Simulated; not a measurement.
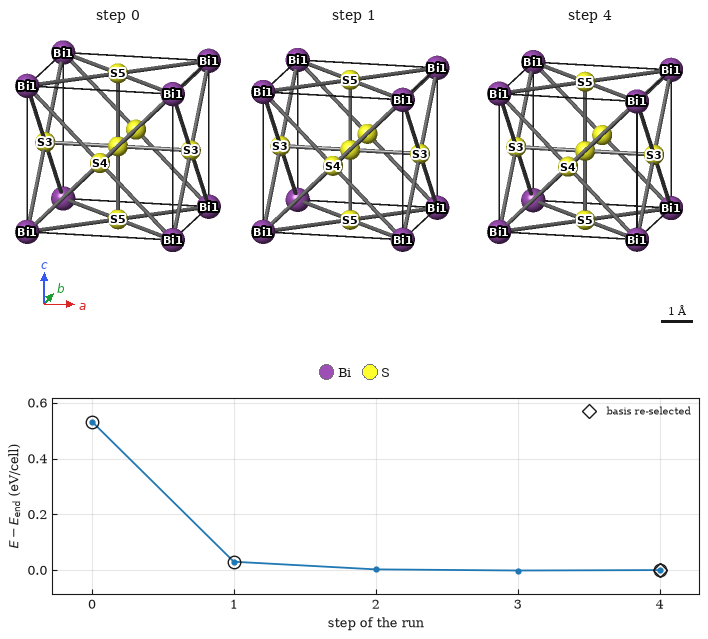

Frames of a relaxation of a crystal of BiS4 (a generated structure, set up in Pm-3m) (coarse preliminary run), marked on the history of the run. A ball-and-stick model of the cell of the calculation, seen slightly off an axis.

These are results of DFT PBE, scalar-relativistic, plane waves, PAW, not measurements.

The input:
```yaml
crystal:
  lattice:
    - [4.89300528, 0.0, 0.0]
    - [0.0, 4.89300528, 0.0]
    - [0.0, 0.0, 4.89300528]
  atoms:
    - { symbol: Bi, position: [0.0, 0.0, 0.0] }
    - { symbol: S, position: [0.5, 0.5, 0.5] }
    - { symbol: S, position: [0.0, 0.5, 0.5] }
    - { symbol: S, position: [0.5, 0.0, 0.5] }
    - { symbol: S, position: [0.5, 0.5, 0.0] }
basis:
  ecutwfc: 420
kpoints:
  mp_grid: { grid: [4, 4, 4] }
hamiltonian:
  xc: pbe
scf:
  occupations: { method: gaussian, width: 0.1 }
  lower_state_search: "off"
output:
  forces: true
  stress: true
  eigenvalues: true
relax:
  adjacent_minimum: "off"
  f_tol: 0.04
  max_steps: 70
  cell: { stress_tol: 0.4 }
```

Launched with:
```bash
dft run input.yaml --threads 1 --pin off --max-ram 2560MiB --backend cpu --events-out ev --progress --plain --runs-dir out
```

What happens along the run?

After 3 accepted moves (4 points after the start) the energy has fallen by 0.532 eV per cell of the calculation. All forces vanish by symmetry, so only the cell relaxes. Pressure: −8.23 GPa at the start and −0.02 GPa at the end. At 1 point the geometry stayed and the basis and grid were re-selected for the new cell (energy shift of 1.5 meV per cell of the calculation at most each time). The atoms keep their places relative to the cell (all moves are under 0.005 Å). Cell: a = b = c 4.893 → 4.632 Å (−5.3 %). Volume −15.1 %. Near-neighbour distances that change, for instance: Bi1–S3 3.460 → 3.276 Å, S2–S3 2.447 → 2.316 Å. The space group stays Pm-3m (No. 221). Cost: 11 s on 1 thread of Arm Neoverse V1, with other jobs on the host, peak memory 0.36 GiB. Energy changes below include the shifts from bases selected anew. From step 0 to 1: volume −11.9 %, energy −0.502 eV per cell of the calculation. From step 1 to 4: volume −3.7 %, energy −30.0 meV per cell of the calculation.

```tsv
step	E − E(0), meV/atom	pressure, GPa	volume, Å³/atom	note
0	0.00	-8.23	23.429	
1	-100.49	-2.52	20.639	
2	-105.98	1.01	19.608	
3	-106.78	-0.02	19.880	
4	-106.48	-0.02	19.880	same geometry, new basis
```
